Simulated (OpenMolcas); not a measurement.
# One shape, several levels: triplet SiH2

Wanted: a comparison of 6 runs (ROHF/6-31G*, U-r2SCAN/6-31G*, UPBE/6-31G*, UPBE0/6-31G*, USVWN5/6-31G*, ROCCSD(T)/6-31G*) of triplet SiH2. 

The calculation is run with OpenMolcas 26.06.

**1. The system as given**

SiH2: 3 atoms, total charge 0, spin state triplet. As SMILES of the parent species, `[H][Si][H]`. The coordinates come from a GFN2-xTB relaxation. That shape belongs to the parent species and isn't relaxed for this state.

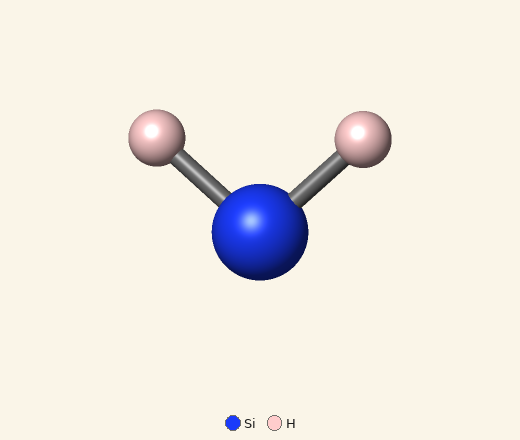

The structure, seen from a chosen angle (silicon blue, hydrogen pink).

**2. The energy at ROHF/6-31G(d) (spherical functions) (run 1)**

The input, step1.input:

```
>>> EXPORT MOLCAS_PRINT=2
&GATEWAY
BasLib=$CurrDir
Coord
3
angstrom
Si       0.005220      -0.008160      -0.655700
H        1.110230      -0.020010       0.337410
H       -1.115450       0.028170       0.318290
Basis=6-31Gs
Group=NoSym
&SEWARD
&SCF
UHF
Spin=3
PrOrbitals=1 1
&RASSCF
FileOrb=$Project.UnaOrb
Spin=3
Nactel=2 0 0
Inactive=7
Ras2=2
OutOrbitals=Canonical
OrbListing=Nothing
```

The basis set 6-31G* is read from a file made from the Basis Set Exchange's data (not shown).

The run is started by

```console
$ export MOLCAS_MEM=1860
$ pymolcas step1.input > step1.log
```

The program printed:

```text
--- Start Module: gateway ---
[...]
--- Stop Module: gateway /rc=_RC_ALL_IS_WELL_ ---
[...]
      Basis functions           22
[...]
--- Start Module: scf ---
[...]
       Convergence after  14 Iterations
[...]
::    Total SCF energy                               -289.9822286350
[...]
      Total spin, S                                     1.0014008079
[...]
--- Stop Module: scf /rc=_RC_ALL_IS_WELL_ ---
--- Start Module: rasscf ---
[...]
      Number of active orbitals                  2
[...]
      Spin quantum number                      1.0
[...]
      Active orbitals                            2
[...]
      Number of CSFs                             1
[...]
      Number of root(s) required                 1
[...]
      Convergence after  7 iterations
[...]
      printout of CI-coefficients larger than  0.05 for root  1
      energy=    -289.980780
      conf/sym  11     Coeff  Weight
             1  uu   1.00000 1.00000
      Natural orbitals and occupation numbers for root  1
      sym 1:   1.000000   1.000000
      ************************************************************************************************************************
      *                                                    Final results                                                     *
[...]
::    RASSCF root number  1 Total energy:   -289.98077962
[...]
      Total electronic charge=   16.000000
      Total            charge=   -0.000000
[...]
      Dipole Moment (debye):
      Origin of the operator (angstrom)=    0.0047   -0.0073   -0.5896
                   X=  6.8235E-03               Y= -1.1646E-02               Z= -9.3691E-01           Total=  9.3701E-01
      Quadrupole Moment (debye*angstrom):
[...]
--- Stop Module: rasscf /rc=_RC_ALL_IS_WELL_ ---
[...]
```

Run time: 2.5 s. Hardware: 1 thread of Arm Neoverse V1, shared host; peak memory 0.37 GiB.

**3. A single-point energy at U-r2SCAN/6-31G(d) (spherical functions) (run 2)**

The input, mol.input:

```
&GATEWAY
  BasLib=$CurrDir
  Coord
  3
  angstrom
  Si       0.005220      -0.008160      -0.655700
  H        1.110230      -0.020010       0.337410
  H       -1.115450       0.028170       0.318290
  Basis=6-31Gs
  Group=NoSym

&SEWARD
  GridInput
  Grid=UltraFine
  End of Grid

&SCF
  UHF
  Spin=3
  KSDFT=2
  1.0 MGGA_X_R2SCAN
  1.0 MGGA_C_R2SCAN
  Thresholds=1e-10 1e-07 1e-07 1e-05
  PrOrbitals=1 1
```

The basis set 6-31G* is read from a file made from the Basis Set Exchange's data (not shown).

The run is started by

```console
$ export MOLCAS_MEM=1860
$ pymolcas mol.input > mol.log
```

The program printed:

```text
--- Start Module: gateway ---
[...]
--- Stop Module: gateway /rc=_RC_ALL_IS_WELL_ ---
--- Start Module: seward ---
[...]
      Basis functions           22
--- Stop Module: seward /rc=_RC_ALL_IS_WELL_ ---
--- Start Module: scf ---
[...]
       Convergence after  14 Iterations
[...]
::    Total KS-DFT energy                            -290.5251997870
[...]
      Total spin, S                                     1.0013693982
[...]
      Total electronic charge=   16.000000
      Total            charge=   -0.000000
[...]
      Dipole Moment (debye):
      Origin of the operator (angstrom)=    0.0047   -0.0073   -0.5896
                   X=  3.5604E-03               Y= -6.4631E-03               Z= -5.2037E-01           Total=  5.2042E-01
      Quadrupole Moment (debye*angstrom):
[...]
--- Stop Module: scf /rc=_RC_ALL_IS_WELL_ ---
[...]
```

Wall time 7.5 s (1 thread of Arm Neoverse V1, shared host); peak memory 0.37 GiB.

Runs 3 to 5 aren't shown in full; the table further down has their settings and results.

**4. The energy at ROCCSD(T)/6-31G(d) (spherical functions) (run 6)**

The input, mol.inp:

```
* H2Si CCSD(T)
>>> EXPORT MOLCAS_PRINT=2

&GATEWAY
  BasLib=$CurrDir
  Coord
  3
  angstrom
  Si       0.005220      -0.008160      -0.655700
  H        1.110230      -0.020010       0.337410
  H       -1.115450       0.028170       0.318290
  Basis=6-31Gs
  Group=NoSym

&SEWARD

&SCF
  UHF
  Spin=3
  Thresholds=1e-10 1e-07 1e-07 1e-05
  PrOrbitals=1 1

&RASSCF
  FileOrb=$Project.UnaOrb
  Spin=3
  Nactel=2 0 0
  Inactive=7
  Ras2=2
  OutOrbitals=Canonical
  OrbListing=Nothing

&MOTRA
  JobIph
  Frozen=5

&CCSDT
  CCT
  Triples=3
  Iterations=80
  Accuracy=1e-08
  Extrapolation=5 4
```

The basis set 6-31G* is read from a file made from the Basis Set Exchange's data (not shown).

The run is started by

```console
$ export MOLCAS_MEM=1860
$ pymolcas mol.inp > mol.log
```

The program printed:

```text
--- Start Module: gateway ---
[...]
--- Stop Module: gateway /rc=_RC_ALL_IS_WELL_ ---
[...]
      Basis functions           22
[...]
       Convergence after  17 Iterations
[...]
::    Total SCF energy                               -289.9822286350
[...]
      Total spin, S                                     1.0014008010
[...]
      Number of active orbitals                  2
[...]
      Spin quantum number                      1.0
[...]
      Active orbitals                            2
[...]
      Number of CSFs                             1
[...]
      Number of root(s) required                 1
[...]
      Convergence after  7 iterations
[...]
      printout of CI-coefficients larger than  0.05 for root  1
      energy=    -289.980780
      conf/sym  11     Coeff  Weight
             1  uu   1.00000 1.00000
      Natural orbitals and occupation numbers for root  1
      sym 1:   1.000000   1.000000
      ************************************************************************************************************************
      *                                                    Final results                                                     *
[...]
::    RASSCF root number  1 Total energy:   -289.98077962
[...]
      Total electronic charge=   16.000000
      Total            charge=   -0.000000
[...]
      Dipole Moment (debye):
      Origin of the operator (angstrom)=    0.0047   -0.0073   -0.5896
                   X=  6.8235E-03               Y= -1.1646E-02               Z= -9.3691E-01           Total=  9.3701E-01
      Quadrupole Moment (debye*angstrom):
[...]
--- Start Module: motra ---
[...]
      *** WARNING: Default frozen orbitals is overwritten by user input.
      *** Default values:   2
[...]
--- Stop Module: motra /rc=_RC_ALL_IS_WELL_ ---
--- Start Module: ccsdt ---
[...]
      Convergence after                    16  Iterations
      Total energy (diff) :    -290.05549671      -0.00000000
[...]
 METHOD                       : CCSD+T(CCSD)+<T3(1)WT1>+<T3(1)UT2> = CCSD(T)
[...]
       CCSD     =      -290.0554967116225
[...]
--- Stop Module: ccsdt /rc=_RC_ALL_IS_WELL_ ---
[...]
```

Wall time 2.7 s (1 thread of Arm Neoverse V1, shared host); peak memory 0.37 GiB.

**5. Overview of the runs**

| run | level | integration grid | SCF convergence threshold | frozen core orbitals | energy (Eh) | dipole moment (D) | wall time |
| --- | --- | --- | --- | --- | --- | --- | --- |
| 1 | ROHF/6-31G* (spherical functions) | – | – | – | -289.980780 | 0.94 | 2.5 s |
| 2 | U-r2SCAN/6-31G* (spherical functions) | UltraFine | 1e-10 | – | -290.525200 | 0.52 | 7.5 s |
| 3 | UPBE/6-31G* (spherical functions) | UltraFine | 1e-10 | – | -290.394931 | 0.35 | 5.7 s |
| 4 | UPBE0/6-31G* (spherical functions) | UltraFine | 1e-10 | – | -290.426599 | 0.47 | 5.4 s |
| 5 | USVWN5/6-31G* (spherical functions) | UltraFine | 1e-10 | – | -289.358707 | 0.23 | 4.5 s |
| 6 | ROCCSD(T)/6-31G* (spherical functions) | – | 1e-10 | 5 | -290.057047 | – | 2.7 s |

**6. Results**

| quantity | value |
| --- | --- |
| run 6: total energy | -290.05705 Eh |
| run 6: (T) correction | -1.55 mEh |

Among the runs that give it from their own density at one geometry, the dipole moment runs from 0.23 D (USVWN5/6-31G*) to 0.94 D (ROHF/6-31G*). Totals of different functionals can't be ranked against each other. All runs together took 28 s, the longest 7.5 s.
